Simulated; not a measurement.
# Layer-resolved density of states of Ca/Cu(100)

The density of states of Ca/Cu(100), projected onto the atoms of each layer (PBE, 6 × 6 k-points in the plane). Symbols along the top name the layers, the dashed line is the Fermi level. The brightest or darkest 1 % of values share one colour.

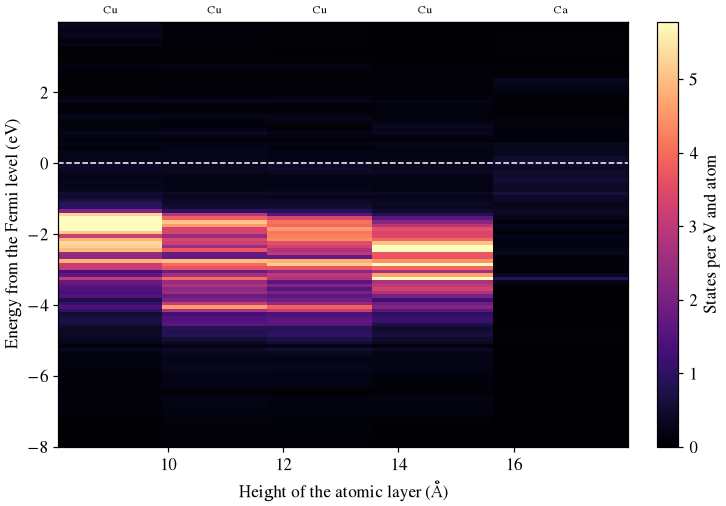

Within 1 eV of the Fermi level the Ca layer at 16.8 Å has the most states, 0.38 per eV and atom, and the Cu layers at 12.6 and 14.5 Å the fewest, 0.26. There is one Ca atom to 13.0 Å² of surface. Ca sits on the upper face alone, in hollows; whether it would rather sit elsewhere isn't told here. The lower face is bare.

Unless a measurement is named, the values are calculated.

The run (relaxation of atoms and DOS, PBE, CaCu8, 18 atoms, k-mesh 6×6×1, cutoff 420 eV) took 4.6 min on 4 threads of Arm Neoverse V1, shared host.
